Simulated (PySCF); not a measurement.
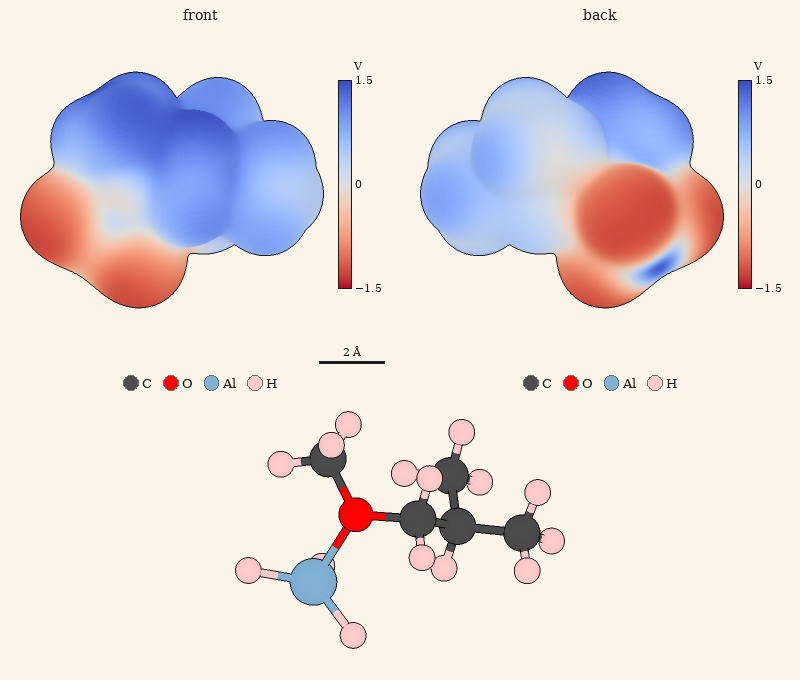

*C5H15AlO. The electrostatic potential painted on the density surface at 0.002 e/bohr³, seen from the front and from behind; the colour scale runs from red (negative) to blue (positive). The bare structure is drawn below in the same view.*

Geometry: PBE0-D3(BJ)/def2-SVP.

These are results of PBE0/pcSseg-1, SCF density, gas phase, non-relativistic in PySCF, not measurements.

```xyz
22

C    -1.3071   -1.1633   -0.5162
C    -1.1263    0.3057   -0.1594
C    -2.3800    0.9057    0.4661
C     0.0477    0.5341    0.7777
O     1.2848    0.0447    0.2377
C     1.8568   -1.0917    0.8653
Al    2.0628    0.8115   -1.4250
H    -2.1647   -1.2938   -1.1928
H    -0.4219   -1.5618   -1.0336
H    -1.4981   -1.7740    0.3828
H    -0.9049    0.8620   -1.0882
H    -3.2382    0.8065   -0.2144
H    -2.6421    0.3925    1.4065
H    -2.2529    1.9765    0.6887
H    -0.1163    0.0330    1.7459
H     0.1906    1.6095    0.9632
H     2.0460   -0.8790    1.9289
H     1.1953   -1.9654    0.7665
H     2.8120   -1.2891    0.3626
H     3.6150    0.5926   -1.0789
H     1.4412    2.2874   -1.3046
H     1.4428   -0.1481   -2.5555
```

> Which sites attract a positive test charge, and which a negative one?

A positive charge is drawn to the negative regions and a negative charge to the positive ones. The most negative region (about −1.2 V) lies over H20, H21 and H22, the most positive (about +1.4 V) over C6, H15 and H17.

Timing: the PBE0/pcSseg-1 NMR shielding run behind this (22 atoms in its input) took 47 s (wall time) on one thread of Arm Neoverse V1, with a peak memory of 0.94 GiB. The host was shared, so the time is rough.
